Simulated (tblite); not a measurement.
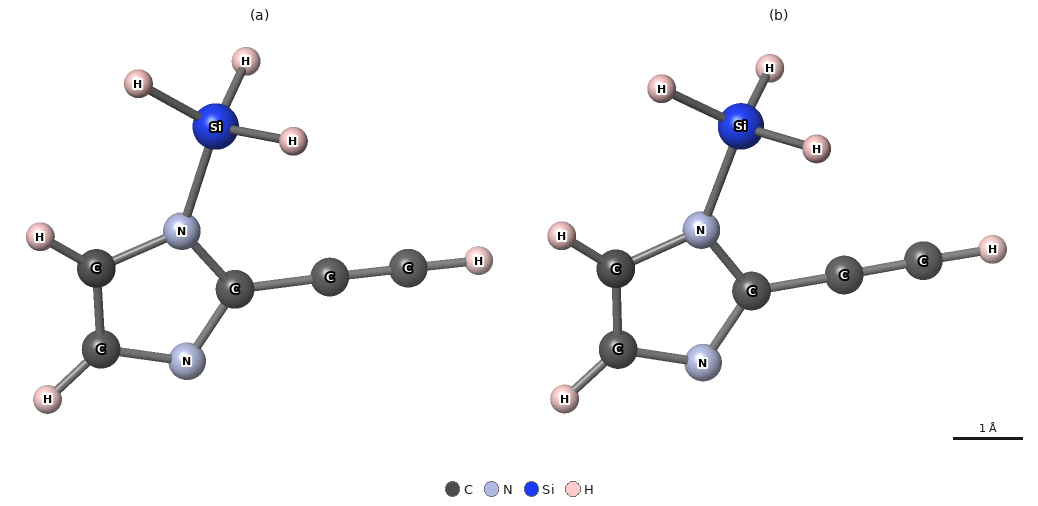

The structure of C5H6N2Si before (left) and after (right) a relaxation, at one scale.

Style: ball-and-stick. Shown from a free direction.

All numbers below come from GFN2-xTB geometry optimisation, gas phase (tblite 0.8.0). 

> Describe what moved and what it gained.

The energy falls by 15.1 kJ/mol in 40 geometry steps. The largest move after the best rigid fit is that of an H atom, 0.22 Å. By element the largest moves are H 0.22 Å, C 0.15 Å, Si 0.10 Å, N 0.05 Å. Some distances before and after: H–Si 1.497 → 1.460 Å, C–C 1.432 → 1.404 Å, C–H 1.068 → 1.049 Å, C–C 1.379 → 1.363 Å. Among the angles between lasting bonds that change: N–Si–H 110.7° → 104.6°, C–C–N 126.7° → 121.8°, H–Si–H 108.4° → 112.4°.

Run time: the GFN2-xTB geometry optimisation behind this (14 atoms in its input) took 0.44 s (wall time) on one thread of Arm Neoverse N1, with a peak memory of 0.18 GiB. The host was shared with other jobs.
